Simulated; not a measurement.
CH₁₂O₃Si₄: geometry relaxation (part 3 of 3)

Continued. System: CH₁₂O₃Si₄. Method: RKS PBE0-D4/def2-TZVP.

Geometry of the input (Å):
```
Si 0.1551  0.1681  0.6839
O  1.0051  -0.6079  -0.5166
Si 2.5079  -1.2776  -0.6844
O  -0.1963  1.6458  0.1385
Si -0.8701  2.6048  -1.0121
O  -1.1869  -0.6889  0.9448
Si -2.5562  -1.3896  0.3693
C  1.1664  0.2697  2.2179
H  2.6827  -2.3751  0.2995
H  2.5968  -1.8038  -2.0651
H  3.5485  -0.2437  -0.4573
H  -0.0578  2.5538  -2.2518
H  -2.2626  2.1807  -1.2913
H  -0.8688  3.9902  -0.4790
H  -3.3568  -0.4087  -0.4013
H  -3.3345  -1.8536  1.5451
H  -2.2094  -2.5535  -0.4817
H  2.0872  0.8323  2.0473
H  1.4287  -0.7255  2.5845
H  0.6028  0.7787  3.0028
```

Trajectory as extended XYZ, continued
```
20
Properties=species:S:1:pos:R:3:forces:R:3 step=40 energy=-38875.16922 accepted=F
Si    0.0745    0.2101    0.8684    0.8533  -0.2655  -0.3773
O     0.8454   -0.6137   -0.3309   -0.6851   0.2457   0.4395
Si    2.2388   -1.1655   -0.9341    0.2550  -0.0053  -0.2892
O    -0.1472    1.7203    0.3237   -0.2224  -0.0523   0.2288
Si   -0.5947    2.5753   -0.9865   -0.3578   0.0537  -0.3224
O    -1.2947   -0.5907    1.1725   -0.0780   0.2557   0.0730
Si   -2.4260   -1.5078    0.4434   -0.4368   0.0332  -0.1499
C     1.0687    0.2942    2.4072    0.0258   0.0664  -0.1451
H     2.8150   -2.2055   -0.0749    0.0486  -0.3548   0.2026
H     2.0066   -1.6904   -2.2984   -0.0452  -0.0637  -0.0324
H     3.2319   -0.0854   -0.9992    0.2193   0.3083  -0.0693
H     0.4230    2.4606   -2.0550    0.1449   0.0882  -0.0029
H    -1.8746    2.0728   -1.5389   -0.0847  -0.1264  -0.0106
H    -0.8339    3.9779   -0.5913    0.1731   0.1346   0.0546
H    -2.9920   -0.8193   -0.7361    0.0601   0.0922  -0.1882
H    -3.5512   -1.6910    1.3836    0.0169  -0.1397   0.1621
H    -1.8576   -2.8003    0.0159    0.0671  -0.1666   0.0240
H     2.0087    0.8396    2.2272   -0.2318  -0.2616   0.1520
H     1.2632   -0.7310    2.7497    0.0807   0.3253   0.1451
H     0.4776    0.8462    3.1464    0.1968  -0.1674   0.1055
20
Properties=species:S:1:pos:R:3:forces:R:3 step=43 energy=-38875.25647
Si    0.0870    0.1903    0.8662    0.0201  -0.0051  -0.0386
O     0.8439   -0.6876   -0.2832    0.0491  -0.0021   0.0038
Si    2.2692   -1.1305   -0.9524    0.0008   0.0170   0.0455
O    -0.1352    1.7004    0.3037   -0.0095  -0.0352   0.0202
Si   -0.6021    2.5611   -1.0069   -0.0041   0.0040  -0.0264
O    -1.3548   -0.5114    1.1295    0.0146   0.0204  -0.0143
Si   -2.4704   -1.4842    0.4298   -0.0090  -0.0131  -0.0039
C     1.0524    0.2650    2.4317    0.0034   0.0021  -0.0047
H     2.9407   -2.1488   -0.0971   -0.0334   0.0449  -0.0334
H     1.9976   -1.7091   -2.2907    0.0024   0.0039   0.0063
H     3.1704    0.0482   -1.0916   -0.0420  -0.0416   0.0052
H     0.4089    2.4309   -2.0902   -0.0157  -0.0022   0.0121
H    -1.9160    2.0775   -1.5099    0.0209   0.0055   0.0100
H    -0.7163    3.9850   -0.6077    0.0002  -0.0059  -0.0013
H    -2.9979   -0.8619   -0.8132    0.0073  -0.0029   0.0079
H    -3.5789   -1.6743    1.3966   -0.0009   0.0036  -0.0021
H    -1.8737   -2.8039    0.0967   -0.0004   0.0098   0.0002
H     2.0087    0.7704    2.2743   -0.0147  -0.0149   0.0081
H     1.2494   -0.7395    2.8137    0.0006   0.0186   0.0036
H     0.4988    0.8186    3.1933    0.0102  -0.0066   0.0020
20
Properties=species:S:1:pos:R:3:forces:R:3 step=46 energy=-38875.25843
Si    0.0908    0.1687    0.8735   -0.0148   0.0047  -0.0169
O     0.8297   -0.7628   -0.2454    0.0787  -0.0018   0.0018
Si    2.2632   -1.0786   -0.9712   -0.0294   0.0212   0.0075
O    -0.0555    1.6787    0.2858   -0.0032  -0.0146   0.0112
Si   -0.5653    2.5380   -1.0102   -0.0161  -0.0155  -0.0269
O    -1.3856   -0.4668    1.1140    0.0120   0.0015  -0.0090
Si   -2.4782   -1.4775    0.4300    0.0005   0.0029  -0.0259
C     1.0280    0.2298    2.4569    0.0089  -0.0073   0.0173
H     3.0649   -2.0086   -0.1308   -0.0219   0.0249  -0.0162
H     1.9934   -1.7059   -2.2875    0.0002  -0.0040   0.0079
H     3.0345    0.1796   -1.1711   -0.0213  -0.0311   0.0134
H     0.3619    2.3320   -2.1557   -0.0099   0.0143   0.0266
H    -1.9299    2.1075   -1.4172    0.0160   0.0115   0.0128
H    -0.5867    3.9735   -0.6352    0.0088  -0.0184  -0.0100
H    -2.9617   -0.9213   -0.8614    0.0003   0.0023   0.0123
H    -3.6202   -1.6157    1.3670    0.0132  -0.0025  -0.0063
H    -1.8699   -2.8102    0.1796   -0.0087   0.0057   0.0188
H     2.0138    0.6794    2.3099   -0.0255  -0.0114   0.0044
H     1.1643   -0.7741    2.8673   -0.0035   0.0314  -0.0110
H     0.4898    0.8304    3.1943    0.0157  -0.0137  -0.0118
20
Properties=species:S:1:pos:R:3:forces:R:3 step=49 energy=-38875.26027
Si    0.0968    0.1510    0.8949   -0.0330  -0.0120   0.0011
O     0.8447   -0.7968   -0.2043    0.1079   0.0149  -0.0423
Si    2.2579   -1.0315   -1.0018   -0.0546   0.0054   0.0716
O    -0.0299    1.6593    0.2986    0.0148  -0.0064  -0.0137
Si   -0.5479    2.5052   -1.0034   -0.0115   0.0449  -0.0012
O    -1.3905   -0.4667    1.1136    0.0203  -0.0103  -0.0044
Si   -2.4774   -1.4720    0.4134   -0.0344  -0.0172   0.0045
C     1.0130    0.2097    2.4901   -0.0084   0.0089  -0.0143
H     3.1665   -1.8726   -0.1742   -0.0329   0.0320  -0.0419
H     1.9636   -1.7238   -2.2808    0.0110   0.0124   0.0164
H     2.9239    0.2727   -1.2757   -0.0279  -0.0463   0.0021
H     0.3164    2.2141   -2.1792   -0.0229  -0.0038   0.0168
H    -1.9548    2.1474   -1.3307    0.0364   0.0051   0.0011
H    -0.4652    3.9517   -0.6773   -0.0023  -0.0397  -0.0101
H    -2.8727   -0.9572   -0.9264    0.0197  -0.0263   0.0322
H    -3.6741   -1.5285    1.2915    0.0305   0.0001  -0.0261
H    -1.9047   -2.8378    0.2680   -0.0201   0.0454  -0.0069
H     2.0078    0.6372    2.3496    0.0232   0.0113  -0.0032
H     1.1262   -0.7912    2.9094    0.0019  -0.0321   0.0085
H     0.4819    0.8261    3.2174   -0.0175   0.0137   0.0098
20
Properties=species:S:1:pos:R:3:forces:R:3 step=52 energy=-38875.26292
Si    0.1050    0.1373    0.9150    0.0012   0.0024  -0.0018
O     0.8650   -0.8154   -0.1707    0.0769   0.0048  -0.0102
Si    2.2452   -0.9991   -1.0326   -0.0222   0.0043   0.0066
O    -0.0028    1.6436    0.3084   -0.0138  -0.0055  -0.0005
Si   -0.5292    2.4897   -0.9902    0.0120   0.0051  -0.0436
O    -1.3850   -0.4786    1.1162   -0.0067   0.0066   0.0019
Si   -2.4691   -1.4758    0.4004   -0.0112  -0.0131  -0.0191
C     0.9943    0.2017    2.5255    0.0066  -0.0067   0.0164
H     3.2441   -1.7575   -0.2327   -0.0224   0.0169  -0.0112
H     1.9275   -1.7530   -2.2701    0.0055   0.0085   0.0098
H     2.8183    0.3284   -1.3884   -0.0188  -0.0350   0.0103
H     0.2536    2.1086   -2.1993   -0.0331   0.0153   0.0422
H    -1.9699    2.2132   -1.2426    0.0389   0.0172   0.0125
H    -0.3338    3.9346   -0.7103   -0.0141  -0.0368  -0.0075
H    -2.7637   -1.0166   -0.9845    0.0003  -0.0073   0.0378
H    -3.7137   -1.4523    1.2096    0.0226   0.0066  -0.0234
H    -1.9400   -2.8637    0.3467   -0.0068   0.0130   0.0019
H     1.9883    0.6416    2.4054   -0.0363  -0.0161   0.0058
H     1.1092   -0.8017    2.9444   -0.0027   0.0411  -0.0112
H     0.4382    0.8112    3.2425    0.0242  -0.0213  -0.0168
20
Properties=species:S:1:pos:R:3:forces:R:3 step=56 energy=-38875.26565
Si    0.1282    0.1186    0.9381   -0.0080  -0.0150  -0.0064
O     0.9196   -0.8462   -0.1138    0.0411   0.0258  -0.0137
Si    2.2454   -0.9802   -1.0642    0.0132   0.0040   0.0285
O     0.0336    1.6186    0.3140    0.0021  -0.0024  -0.0239
Si   -0.5390    2.4733   -0.9594   -0.0326   0.0243  -0.0410
O    -1.3679   -0.4938    1.1070   -0.0071  -0.0077   0.0008
Si   -2.4449   -1.4725    0.3555   -0.0320  -0.0059  -0.0144
C     0.9753    0.1957    2.5696   -0.0048   0.0058  -0.0052
H     3.3569   -1.5979   -0.2904   -0.0376   0.0068  -0.0292
H     1.9072   -1.8410   -2.2256    0.0114   0.0212   0.0239
H     2.6839    0.3606   -1.5411   -0.0265  -0.0396   0.0031
H     0.0556    1.9674   -2.2301   -0.0360   0.0282   0.0708
H    -2.0233    2.3549   -1.0384    0.0896   0.0067   0.0041
H    -0.1605    3.8973   -0.7652   -0.0183  -0.0606  -0.0148
H    -2.5894   -1.0864   -1.0754    0.0080  -0.0132   0.0374
H    -3.7554   -1.3224    1.0398    0.0497  -0.0102  -0.0210
H    -1.9995   -2.8895    0.4350   -0.0160   0.0370  -0.0030
H     1.9684    0.6393    2.4713    0.0077   0.0026  -0.0022
H     1.0862   -0.8035    2.9949    0.0004  -0.0122   0.0038
H     0.4010    0.8041    3.2712   -0.0043   0.0044   0.0026
20
Properties=species:S:1:pos:R:3:forces:R:3 step=59 energy=-38875.26751
Si    0.1404    0.1156    0.9435   -0.0219   0.0207   0.0030
O     0.9530   -0.8517   -0.0870    0.0031   0.0007   0.0089
Si    2.2503   -0.9976   -1.0706    0.0028  -0.0041  -0.0057
O     0.0464    1.6083    0.3023    0.0054  -0.0030   0.0018
Si   -0.5477    2.4754   -0.9514    0.0005  -0.0024   0.0005
O    -1.3548   -0.5020    1.1020   -0.0003  -0.0070  -0.0036
Si   -2.4339   -1.4699    0.3404   -0.0006  -0.0001  -0.0009
C     0.9642    0.2123    2.5855    0.0113  -0.0054  -0.0057
H     3.3757   -1.6185   -0.3253    0.0005   0.0003  -0.0010
H     1.8807   -1.8625   -2.2176   -0.0012   0.0002   0.0025
H     2.6774    0.3357   -1.5711   -0.0044  -0.0012   0.0020
H     0.0215    1.9809   -2.2327   -0.0019   0.0004  -0.0014
H    -2.0284    2.3599   -1.0053   -0.0001  -0.0009   0.0025
H    -0.1656    3.8944   -0.7545    0.0003   0.0003  -0.0006
H    -2.5735   -1.0714   -1.0853    0.0003   0.0000  -0.0017
H    -3.7415   -1.3236    1.0244   -0.0004   0.0006  -0.0017
H    -1.9954   -2.8875    0.4071    0.0013   0.0011  -0.0014
H     1.9596    0.6521    2.4914    0.0063   0.0019   0.0088
H     1.0687   -0.7832    3.0220    0.0024  -0.0004   0.0048
H     0.3843    0.8295    3.2749   -0.0033  -0.0017  -0.0108
20
Properties=species:S:1:pos:R:3:forces:R:3 step=62 energy=-38875.26905
Si    0.1655    0.1107    0.9610   -0.0056   0.0023  -0.0004
O     1.0012   -0.8782   -0.0287    0.0019  -0.0018  -0.0019
Si    2.2409   -1.0185   -1.0843    0.0004   0.0002  -0.0001
O     0.0938    1.5916    0.2900    0.0014  -0.0024   0.0007
Si   -0.5594    2.4627   -0.9309   -0.0013   0.0027  -0.0029
O    -1.3363   -0.4989    1.0940    0.0011   0.0014  -0.0004
Si   -2.4037   -1.4535    0.2994   -0.0009  -0.0001  -0.0015
C     0.9510    0.2311    2.6195    0.0034   0.0003   0.0103
H     3.4224   -1.5933   -0.3911    0.0012   0.0004  -0.0012
H     1.8285   -1.9215   -2.1866   -0.0014  -0.0007   0.0005
H     2.6024    0.3117   -1.6409   -0.0005  -0.0004  -0.0016
H    -0.0804    1.9507   -2.2420   -0.0007  -0.0017   0.0015
H    -2.0426    2.3757   -0.8925    0.0004  -0.0011   0.0020
H    -0.1387    3.8752   -0.7676    0.0000   0.0001  -0.0007
H    -2.4972   -1.0505   -1.1292    0.0016   0.0007  -0.0001
H    -3.7294   -1.2940    0.9445    0.0003   0.0005  -0.0007
H    -1.9825   -2.8757    0.3747    0.0005  -0.0003  -0.0007
H     1.9476    0.6723    2.5454   -0.0014   0.0000  -0.0007
H     1.0466   -0.7576    3.0732   -0.0002  -0.0003   0.0000
H     0.3517    0.8562    3.2848   -0.0001   0.0001  -0.0022
20
Properties=species:S:1:pos:R:3:forces:R:3 step=65 energy=-38875.26944 accepted=F
Si    0.2139    0.1162    1.0009    0.0403  -0.0462   0.0081
O     1.1018   -0.8857    0.0734    0.0686  -0.0024  -0.0761
Si    2.2160   -1.0497   -1.1142   -0.0516   0.0088   0.0284
O     0.1677    1.5850    0.3000   -0.0289   0.0200  -0.0523
Si   -0.5777    2.4256   -0.8922   -0.0031   0.0245   0.0083
O    -1.2913   -0.4973    1.0780   -0.0389  -0.0053  -0.0136
Si   -2.3424   -1.4168    0.2202    0.0159   0.0199   0.0061
C     0.9254    0.2646    2.6896   -0.0056   0.0118   0.0235
H     3.4857   -1.5599   -0.5296   -0.0442   0.0230  -0.0291
H     1.7063   -2.0196   -2.1191    0.0236   0.0223   0.0369
H     2.4662    0.2585   -1.7808   -0.0003  -0.0443   0.0367
H    -0.2282    1.8583   -2.2232   -0.0020   0.0125   0.0331
H    -2.0540    2.3651   -0.7172    0.0291   0.0066  -0.0064
H    -0.1216    3.8371   -0.8162   -0.0134  -0.0465  -0.0072
H    -2.3652   -0.9835   -1.2041    0.0006  -0.0048   0.0221
H    -3.6933   -1.2450    0.8103    0.0240  -0.0034  -0.0094
H    -1.9476   -2.8477    0.2832   -0.0066   0.0105   0.0010
H     1.9256    0.7026    2.6530   -0.0125  -0.0029  -0.0073
H     0.9973   -0.7149    3.1668   -0.0010  -0.0019  -0.0058
H     0.2969    0.9036    3.3139    0.0060  -0.0023   0.0028
20
Properties=species:S:1:pos:R:3:forces:R:3 step=69 energy=-38875.27038
Si    0.2084    0.1091    0.9944    0.0016   0.0000  -0.0009
O     1.0870   -0.8971    0.0623    0.0156   0.0012  -0.0077
Si    2.2179   -1.0467   -1.1086   -0.0124   0.0100   0.0072
O     0.1606    1.5753    0.2874   -0.0091  -0.0024  -0.0097
Si   -0.5752    2.4310   -0.8985    0.0053   0.0007   0.0060
O    -1.2991   -0.4976    1.0822   -0.0028  -0.0019   0.0026
Si   -2.3501   -1.4216    0.2311    0.0014   0.0031  -0.0002
C     0.9277    0.2612    2.6801   -0.0007  -0.0001  -0.0032
H     3.4807   -1.5544   -0.5140   -0.0057  -0.0032  -0.0024
H     1.7287   -2.0083   -2.1278    0.0044  -0.0014   0.0055
H     2.4759    0.2674   -1.7539   -0.0018  -0.0022   0.0019
H    -0.2182    1.8757   -2.2309   -0.0046   0.0012   0.0056
H    -2.0516    2.3783   -0.7329    0.0056  -0.0019  -0.0024
H    -0.1138    3.8372   -0.8078    0.0011  -0.0006  -0.0013
H    -2.3784   -0.9930   -1.1932    0.0009  -0.0010   0.0002
H    -3.6981   -1.2499    0.8246    0.0001  -0.0003  -0.0004
H    -1.9547   -2.8515    0.2981   -0.0001   0.0000  -0.0002
H     1.9251    0.7040    2.6359    0.0005   0.0002   0.0009
H     1.0080   -0.7191    3.1544    0.0000   0.0002   0.0003
H     0.3007    0.8962    3.3097    0.0008  -0.0018  -0.0019
20
Properties=species:S:1:pos:R:3:forces:R:3 step=72 energy=-38875.27062
Si    0.2249    0.1023    1.0175   -0.0071  -0.0014  -0.0010
O     1.1354   -0.8983    0.1110    0.0129  -0.0006  -0.0146
Si    2.1994   -1.0548   -1.1202   -0.0033   0.0039   0.0041
O     0.1649    1.5584    0.2913    0.0045   0.0029   0.0026
Si   -0.5824    2.4179   -0.8831   -0.0125   0.0040  -0.0194
O    -1.2763   -0.5240    1.0941    0.0001  -0.0098  -0.0125
Si   -2.3186   -1.4141    0.1963    0.0008   0.0096   0.0003
C     0.9184    0.2787    2.7110    0.0037  -0.0021   0.0002
H     3.5042   -1.5238   -0.5850   -0.0226   0.0053  -0.0102
H     1.6742   -2.0526   -2.0871    0.0107   0.0128   0.0134
H     2.3926    0.2481   -1.8116   -0.0040  -0.0205   0.0121
H    -0.2967    1.8247   -2.2174   -0.0031   0.0117   0.0204
H    -2.0537    2.4199   -0.6636    0.0215   0.0023  -0.0015
H    -0.0683    3.8089   -0.8371   -0.0073  -0.0168  -0.0017
H    -2.2912   -0.9638   -1.2223    0.0004  -0.0042   0.0109
H    -3.6824   -1.2240    0.7475    0.0080  -0.0014  -0.0021
H    -1.9535   -2.8526    0.2538   -0.0007   0.0035  -0.0002
H     1.9110    0.7328    2.6768    0.0005   0.0010  -0.0009
H     1.0045   -0.6973    3.1932    0.0000   0.0003   0.0024
H     0.2754    0.9100    3.3277   -0.0026  -0.0004  -0.0022
20
Properties=species:S:1:pos:R:3:forces:R:3 step=75 energy=-38875.27075
Si    0.2235    0.1020    1.0148    0.0017   0.0007   0.0025
O     1.1309   -0.9004    0.1075    0.0019   0.0010  -0.0023
Si    2.1994   -1.0542   -1.1193   -0.0035  -0.0023   0.0026
O     0.1666    1.5589    0.2899    0.0018  -0.0018   0.0003
Si   -0.5802    2.4205   -0.8834   -0.0021   0.0024   0.0031
O    -1.2782   -0.5224    1.0913   -0.0014  -0.0012  -0.0032
Si   -2.3203   -1.4170    0.1984    0.0011   0.0016   0.0001
C     0.9182    0.2778    2.7080   -0.0016   0.0006   0.0011
H     3.5005   -1.5249   -0.5806    0.0018   0.0008  -0.0007
H     1.6797   -2.0496   -2.0898   -0.0005  -0.0008  -0.0011
H     2.3945    0.2492   -1.8064    0.0013   0.0010   0.0002
H    -0.2961    1.8297   -2.2175    0.0015  -0.0002  -0.0020
H    -2.0499    2.4247   -0.6626   -0.0024  -0.0002   0.0001
H    -0.0654    3.8102   -0.8359    0.0011  -0.0007  -0.0014
H    -2.2962   -0.9715   -1.2211    0.0002   0.0003  -0.0004
H    -3.6829   -1.2274    0.7513    0.0005  -0.0011   0.0010
H    -1.9523   -2.8544    0.2595   -0.0009   0.0001   0.0010
H     1.9100    0.7340    2.6733   -0.0013  -0.0006  -0.0003
H     1.0058   -0.6975    3.1911    0.0003   0.0003  -0.0007
H     0.2739    0.9085    3.3240    0.0007   0.0002   0.0003
```

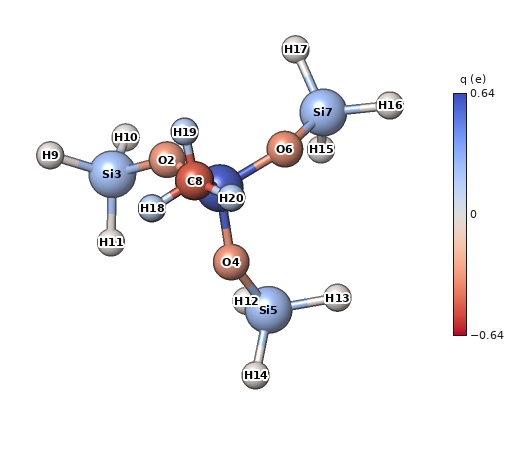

Fig. 1: Mulliken charges, as the colour of each atom (ball-and-stick view, seen at a tilt; atoms are numbered from 1 in the order of the input). By element: Si +0.26 to +0.61, O −0.36 to −0.35, C −0.48 and H −0.03 to +0.14 e.

Summary

```tsv
quantity	value
outcome	converged
total energy	−38875.2708 eV
mean-field energy	−38874.7376 eV
dispersion energy	−0.5332 eV
SCF solution under orbital rotations	stable
largest force (length of the vector) at the end	0.005 eV/Å
dipole moment	0.40 D
wall time	1.9 min (CPU time 3.9 min)
peak memory	1.4 GiB
```

Hardware: one NVIDIA H100 GPU, with 5 threads of AMD EPYC 7R13. The host and GPU were shared, and the program was a development build.
